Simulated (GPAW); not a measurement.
**As K-edge XANES of zinc-blende (AlAs)₁₋ₓ(InAs)ₓ at x = 1**

Aim: the As K edge in zinc-blende (AlAs)₁₋ₓ(InAs)ₓ at x = 1, one member of a composition series.

Main program and level: GPAW 26.7.0; X-ray absorption from dipole matrix elements to empty bands, plane-wave PAW LDA.

### 1. The structure

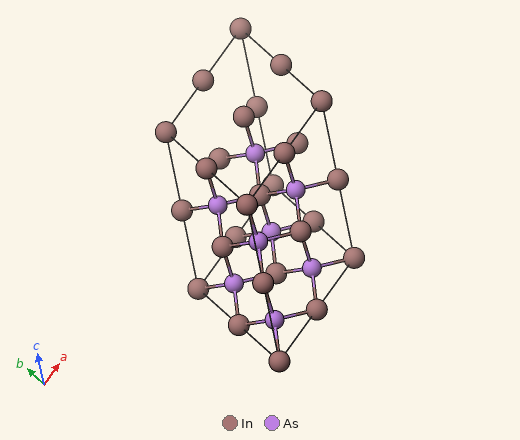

Start, viewed from a free direction; indium brown, arsenic purple. Bonds to atoms that aren't drawn are left out. Some periodic images of atoms are drawn too.

Structure file:

```cif
data_structure
_symmetry_space_group_name_H-M 'P 1'
_symmetry_Int_Tables_number 1
_cell_length_a 8.5673
_cell_length_b 8.5673
_cell_length_c 8.5673
_cell_angle_alpha 60.000
_cell_angle_beta 60.000
_cell_angle_gamma 60.000
_cell_volume 444.65
loop_
_atom_site_label
_atom_site_type_symbol
_atom_site_fract_x
_atom_site_fract_y
_atom_site_fract_z
_atom_site_occupancy
In1 In 0.00000 0.00000 0.00000 1
As2 As 0.12500 0.12500 0.12500 1
In3 In 0.00000 0.00000 0.50000 1
As4 As 0.12500 0.12500 0.62500 1
In5 In 0.00000 0.50000 0.00000 1
As6 As 0.12500 0.62500 0.12500 1
In7 In 0.00000 0.50000 0.50000 1
As8 As 0.12500 0.62500 0.62500 1
In9 In 0.50000 0.00000 0.00000 1
As10 As 0.62500 0.12500 0.12500 1
In11 In 0.50000 0.00000 0.50000 1
As12 As 0.62500 0.12500 0.62500 1
In13 In 0.50000 0.50000 0.00000 1
As14 As 0.62500 0.62500 0.12500 1
In15 In 0.50000 0.50000 0.50000 1
As16 As 0.62500 0.62500 0.62500 1
```

### 2. Ground state of the crystal

The ground state comes first: it tells whether the system has a gap, which decides how the excited electron is treated.

Contents of scf.py:

```python
import numpy as np
from ase import Atoms
from ase.parallel import parprint, paropen
from gpaw import GPAW, PW, FermiDirac, Mixer, MixerDif, setup_paths
from gpaw.test import gen
setup_paths.insert(0, '.')
gen('As', name='nch1s', xcname='LDA', corehole=(1, 0, 0), write_xml=True)
from gpaw.mpi import world
world.barrier()

atoms = Atoms('InAsInAsInAsInAsInAsInAsInAsInAs',
    cell=[[0, 6.058, 6.058],
     [6.058, 0, 6.058],
     [6.058, 6.058, 0]],
    scaled_positions=[[0, 0, 0],
     [0.125, 0.125, 0.125],
     [0, 0, 0.5],
     [0.125, 0.125, 0.625],
     [0, 0.5, 0],
     [0.125, 0.625, 0.125],
     [0, 0.5, 0.5],
     [0.125, 0.625, 0.625],
     [0.5, 0, 0],
     [0.625, 0.125, 0.125],
     [0.5, 0, 0.5],
     [0.625, 0.125, 0.625],
     [0.5, 0.5, 0],
     [0.625, 0.625, 0.125],
     [0.5, 0.5, 0.5],
     [0.625, 0.625, 0.625]],
    pbc=True)
atoms.calc = calc = GPAW(legacy_gpaw=True, mode=PW(400, force_complex_dtype=True), xc='LDA', setups={1: 'nch1s'},
    kpts={'size': (4, 4, 4), 'gamma': True}, occupations=FermiDirac(0.05),
    charge=0, mixer=Mixer(0.1, 5, 50), maxiter=150,
    convergence={'density': 0.0001, 'eigenstates': 1e-6}, txt='scf.txt')
energy = atoms.get_potential_energy() + calc.get_reference_energy()
ef = calc.get_fermi_level()
out = dict(energy=energy, fermi=ef, forces=atoms.get_forces().tolist())
parprint(f'all-electron energy {energy:.4f} eV, Fermi level {ef:.4f} eV')
ev = np.array([[calc.get_eigenvalues(k, s) for k in range(len(calc.get_ibz_k_points()))] for s in range(calc.get_number_of_spins())])
out['homo'], out['lumo'], out['counts'] = ev[ev < ef].max(), ev[ev > ef].min(), sorted(set((ev < ef).sum((0, 2)).tolist()))
out['filled'] = (ev[:, 0] < ef).sum(1).tolist()
import json
with paropen('out.json', 'w') as f:
    json.dump(out, f)
```

On the command line:

```
$ OMP_NUM_THREADS=1 mpirun -n 4 gpaw python scf.py
```

Numbers of over 12 decimals in the logs are rounded to 6 here.

What it wrote:

```text
Input parameters:
  convergence: {density: 0.0001,
                eigenstates: 1e-06}
  kpts: {gamma: True,
         size: (4, 4, 4)}
  maxiter: 150
  mixer: {backend: pulay,
          beta: 0.1,
          method: separate,
          nmaxold: 5,
          weight: 50}
  mode: {ecut: 400.0,
         force_complex_dtype: True,
         name: pw}
  occupations: {fixmagmom: False,
                name: fermi-dirac,
                width: 0.05}
  setups: {1: nch1s}

Initialize ...

[... PAW data sets ...]

Reference energy: -1770033.585955  # eV

Spin-paired calculation

[... convergence settings ...]
Symmetries present (total): 6
  [... symmetry matrices ...]

64 k-points: 4 x 4 x 4 Monkhorst-Pack grid + [1/8,1/8,1/8]
13 k-points in the irreducible part of the Brillouin zone
       k-points in crystal coordinates                weights
   0:     0.00000000    0.00000000    0.00000000          1/64
   1:     0.25000000    0.00000000   -0.25000000          6/64
   2:     0.25000000    0.00000000    0.00000000          6/64
   3:     0.25000000    0.25000000   -0.25000000          6/64
   4:     0.25000000    0.25000000    0.00000000          6/64
   5:     0.25000000    0.25000000    0.25000000          2/64
   6:     0.50000000    0.00000000    0.00000000          3/64
   7:     0.50000000    0.25000000   -0.25000000          6/64
   8:     0.50000000    0.25000000    0.00000000         12/64
   9:     0.50000000    0.25000000    0.25000000          6/64
          ...
  12:     0.50000000    0.50000000    0.50000000          1/64

Wave functions: Plane wave expansion
  Cutoff energy: 400.000 eV
  Number of coefficients (min, max): 7991, 8144
  Pulay-stress correction: 0.000000 eV/Ang^3 (de/decut=0.000000)
  Using FFTW library
  Wavefunction extrapolation:
    Improved wavefunction reuse through dual PAW basis

Occupation numbers: Fermi-Dirac:
  width: 0.0500  # eV

Eigensolver
   Davidson(niter=2)

Densities:
  Coarse grid: 40*40*40 grid
  Fine grid: 80*80*80 grid
  Total Charge: 0.000000

Density mixing:
  Method: separate
  Backend: pulay
  Linear mixing parameter: 0.1
  old densities: 5
  Width of damping distribution: 1.1
  Damping of long wavelength oscillations: 50

[... Hamiltonian set-up ...]
Number of atoms: 16
Number of atomic orbitals: 104
Number of bands in calculation: 91
Number of valence electrons: 144
Bands to converge: occupied

... initialized

Initializing position-dependent things.

Density initialized from atomic densities
Creating initial wave functions:
  91 bands from LCAO basis set

                              As
                     As
                         In
                       As
                In
             As             As
                  In
                   As
         In             In
                     As
              In
            As
                In
       In

Atomic positions and initial magnetic moments

Positions:
   0 In     0.000000    0.000000    0.000000    ( 0.0000,  0.0000,  0.0000)
   1 As     1.514500    1.514500    1.514500    ( 0.0000,  0.0000,  0.0000)
   2 In     3.029000    3.029000    0.000000    ( 0.0000,  0.0000,  0.0000)
   3 As     4.543500    4.543500    1.514500    ( 0.0000,  0.0000,  0.0000)
   4 In     3.029000    0.000000    3.029000    ( 0.0000,  0.0000,  0.0000)
   5 As     4.543500    1.514500    4.543500    ( 0.0000,  0.0000,  0.0000)
   6 In     6.058000    3.029000    3.029000    ( 0.0000,  0.0000,  0.0000)
[...]
13 As     4.543500    4.543500    7.572500    ( 0.0000,  0.0000,  0.0000)
  14 In     6.058000    6.058000    6.058000    ( 0.0000,  0.0000,  0.0000)
  15 As     7.572500    7.572500    7.572500    ( 0.0000,  0.0000,  0.0000)

Unit cell:
           periodic     x           y           z      points  spacing
  1. axis:    yes    0.000000    6.058000    6.058000    40     0.1749
  2. axis:    yes    6.058000    0.000000    6.058000    40     0.1749
  3. axis:    yes    6.058000    6.058000    0.000000    40     0.1749

  Lengths:   8.567306   8.567306   8.567306
  Angles:   60.000000  60.000000  60.000000

Effective grid spacing dv^(1/3) = 0.1908

iter:   1   -74.953437
iter:   2   -74.241260   -2.13  -1.18
iter:   3   -73.057182   -1.75  -1.25
iter:   4   -73.004019   -3.37  -1.62
iter:   5   -72.961268   -3.14  -1.75
iter:   6   -72.950608c  -3.59  -2.59
iter:   7   -72.949048c  -4.68  -2.59
iter:   8   -72.947656c  -5.12  -2.86
iter:   9   -72.947580c  -5.75  -3.20
iter:  10   -72.947291c  -5.49  -3.22
iter:  11   -72.947290c  -6.66c -4.05c

Converged after 11 iterations.

Dipole moment: (-25.019866, -25.019866, -25.019866) |e|*Ang

Energy contributions relative to reference atoms: (reference = -1770033.585955)

Kinetic:       +192.891254
Potential:     -180.183887
External:        +0.000000
XC:             -88.020817
Entropy (-ST):   -0.004272
Local:           +2.368296
SIC:             +0.000000
--------------------------
Free energy:    -72.949426
Extrapolated:   -72.947290

Showing only first 2 kpts
 Kpt  Band  Eigenvalues  Occupancy
  0    70      4.48661    1.43750
  0    71      4.48662    1.43749
  0    72      4.48662    1.43749
  0    73      5.25699    0.00000

  1    70      3.36729    2.00000
  1    71      4.23835    1.99456
  1    72      6.13375    0.00000
  1    73      6.37542    0.00000

Fermi level: 4.53353

No gap
No difference between direct/indirect transitions

Forces in eV/Ang:
  0 In    0.00006    0.00006    0.00006
  1 As   -0.00001   -0.00001   -0.00001
  2 In   -0.00003   -0.00003    0.00008
  3 As   -0.00000   -0.00000   -0.00001
  4 In   -0.00003    0.00008   -0.00003
  5 As   -0.00000   -0.00001   -0.00000
  6 In    0.00003   -0.00001   -0.00001
[...]
13 As    0.00002    0.00002   -0.00004
 14 In    0.00004    0.00004    0.00004
 15 As   -0.00004   -0.00004   -0.00004
Scalar-relativistic atomic LDA calculation for As (Arsenic, Z=33)
Core hole in 1s state (1s occupation: 2.0)
600 radial gridpoints.
|------------------------------------------------|
|------------------------------------------------|
[... the atom generator's iteration count ...]

Energy contributions:
-------------------------
Kinetic:    +2298.810624
XC:           -80.495842
Potential:  -4475.454781
-------------------------
Total:      -2257.139999

state      eigenvalue         ekin         rmax
-----------------------------------------------
1s^2.0 :  -429.649646   549.714764        0.030
2s^2.0 :   -54.524652   106.313752        0.170
2p^6.0 :   -47.885737   103.662753        0.136
3s^2.0 :    -6.960589    24.669262        0.522
3p^6.0 :    -4.903404    22.221985        0.521
3d^10.0:    -1.502997    17.049353        0.475
4s^2.0 :    -0.539904     3.098002        1.606
4p^3.0 :    -0.196323     1.805704        1.971
-----------------------------------------------
(units: Bohr and Hartree)

Generating PAW setup
Kinetic energy of the core from tauc = 2313.918695
Cutoffs:
rc(s)=2.000
rc(p)=2.000
rc(d)=2.000
rc(vbar)=1.800
rc(comp)=2.000
rc(nct)=2.000

Kinetic energy of the core states: 2287.197508
Charge: 0.0
Core electrons: 28.0
Valence electrons: 5.0
Pseudo-core charge: 1.220635
Shape function alpha=2.500
Pseudo-electron charge 6.693983
state    eigenvalue         norm
--------------------------------
4s(2) :    -0.539904     1.201804
*s    :     0.460096
4p(3) :    -0.196323     1.023247
*p    :     0.803677
*d    :     0.000000
--------------------------------

Diagonalizing with gridspacing h=0.050

state   all-electron     PAW
-------------------------------
4s:      -0.539904    -0.540221
4p:      -0.196323    -0.196570
*d:                    0.036990
*f:                    0.071517
-------------------------------
all-electron energy -1770106.5332 eV, Fermi level 4.5335 eV
```

Wall time 60 s (4 MPI ranks of Arm Neoverse V2, shared host); peak memory 0.38 GiB; 4 min of CPU time.

The mesh shows no gap, so the system is treated as a metal and the core electron is put at the Fermi level (neutral cell).

### 3. Cell without a hole, the energy reference

The photon energy needs a difference of total energies, so the cell and mesh of the coming hole run are first run without a hole.

scf.py, as its differences from that of step 2:

```diff
@@ -32,3 +32,3 @@
 atoms.calc = calc = GPAW(legacy_gpaw=True, mode=PW(400, force_complex_dtype=True), xc='LDA', setups={1: 'nch1s'},
-    kpts={'size': (4, 4, 4), 'gamma': True}, occupations=FermiDirac(0.05),
+    kpts={'size': (3, 3, 3), 'gamma': True}, occupations=FermiDirac(0.1),
     charge=0, mixer=Mixer(0.1, 5, 50), maxiter=150,
```

What it wrote:

```text
Input parameters:
  convergence: {density: 0.0001,
                eigenstates: 1e-06}
  kpts: {gamma: True,
         size: (3, 3, 3)}
  maxiter: 150
  mixer: {backend: pulay,
          beta: 0.1,
          method: separate,
          nmaxold: 5,
          weight: 50}
  mode: {ecut: 400.0,
         force_complex_dtype: True,
         name: pw}
  occupations: {fixmagmom: False,
                name: fermi-dirac,
[...]
4s(2) :    -0.539904     1.201804
*s    :     0.460096
4p(3) :    -0.196323     1.023247
*p    :     0.803677
*d    :     0.000000
--------------------------------

Diagonalizing with gridspacing h=0.050

state   all-electron     PAW
-------------------------------
4s:      -0.539904    -0.540221
4p:      -0.196323    -0.196570
*d:                    0.036990
*f:                    0.071517
-------------------------------
all-electron energy -1770106.4022 eV, Fermi level 4.6036 eV
[key lines of the parts left out:]
Converged after 12 iterations.
Dipole moment: (-24.987568, -24.987568, -24.987568) |e|*Ang
Free energy:    -72.828162
Fermi level: 4.60358
```

Elapsed: 28 s, on 4 MPI ranks; peak memory 0.28 GiB.

Reference energy: -1770106.402 eV with the cores included.

(Continued in part 2 of 2.)

[Banner, clock and machine lines of the logs are left out without a mark of their own.]

[Logs are printed without paths, hosts, clocks, repeated set-up lines and the standing remarks that a program may print on its own settings, such as how far it seeks lower states.]

[Hosts, paths, dates, database ids (printed as entryN), source tags and the programs' standing remarks are cut or masked in the printed files.]

[Lists of maxima count a maximum above −3 eV only where it reaches 4 % of the highest in the window and stands out from its surroundings by 2 % of it (1.5 % where it reaches 55 %); shoulders and weaker maxima are passed over, and of the rest the first, up to two pre-edge ones and the few strongest are named.]
